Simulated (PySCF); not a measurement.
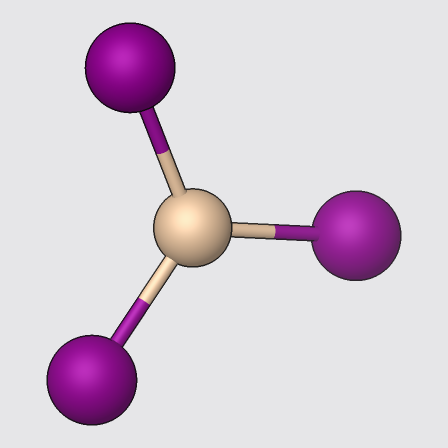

The picture shows a molecular structure as a ball-and-stick model. Colours: silicon light orange, iodine pink.

The species has charge +1 and is a spin singlet. The geometry was computed by an optimisation with PBE0/def2-SVP with core potentials.

What does the picture show?

Formula SiI3(+). This geometry has D3h symmetry. All atoms lie on one plane. Coordination: 1 Si trigonal planar.

More results for the same structure follow; atom numbers are the same in all pictures, views and colours differ.

### Electronic properties

Properties computed with RKS-based PBE0, Si def2-SVP, I def2-SVP with ECP28; scalar-relativistic core potentials; density fitting (PySCF 2.14.0).

Computed properties:

- HOMO energy (Kohn–Sham orbital): −12.57 eV
- LUMO energy (Kohn–Sham orbital): −8.12 eV
- HOMO–LUMO gap: 4.46 eV
- mean static polarisability: 105.8 bohr³
- ideal-gas entropy at 298 K (rigid rotor, harmonic): 364.7 J/(mol K)
- harmonic zero-point energy: 9.1 kJ/mol

### Charges

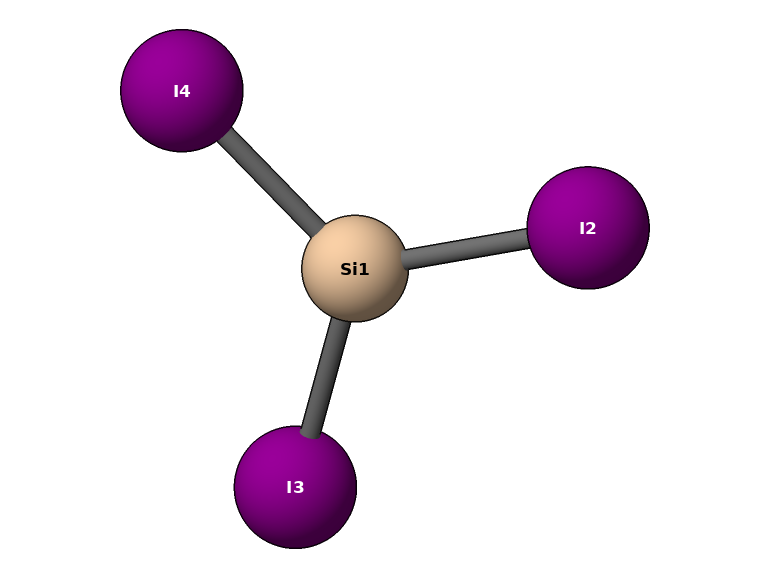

The questions are on atomic polar tensor charges. Properties computed with RKS-based PBE0, Si def2-SVP, I def2-SVP with ECP28; scalar-relativistic core potentials; density fitting (PySCF 2.14.0).

Give the atomic polar tensor charges atom by atom.

| atom | value (e) |
| --- | --- |
| Si1 | 1.36 |
| I2 | −0.12 |
| I3 | −0.12 |
| I4 | −0.12 |

### Vibrations

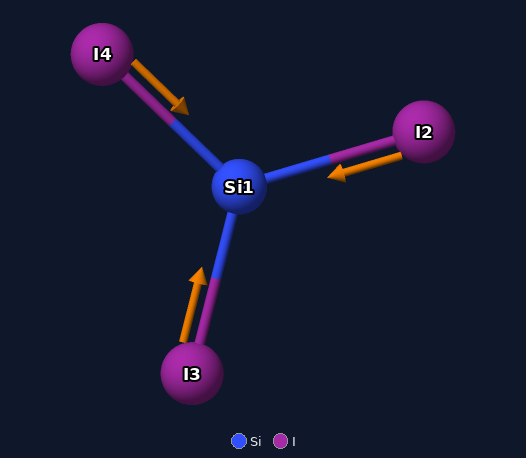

The arrows show one normal mode. Harmonic vibrations computed with RKS-based PBE0, Si def2-SVP, I def2-SVP with ECP28; scalar-relativistic core potentials; density fitting (PySCF 2.14.0) at a stationary point of the same level.

Describe the motion.

Answer. Mostly in-phase stretching of 3 I–Si bonds.

Estimate its harmonic wavenumber.

Answer. 189 cm⁻¹, symmetry a1' in D3h, infrared intensity 0.0 km/mol; it is mode 4 of 6 counted from the lowest.

Cost: the PySCF run behind this (4 atoms in its input) took 17 s (wall time) on 4 threads (processor not recorded).
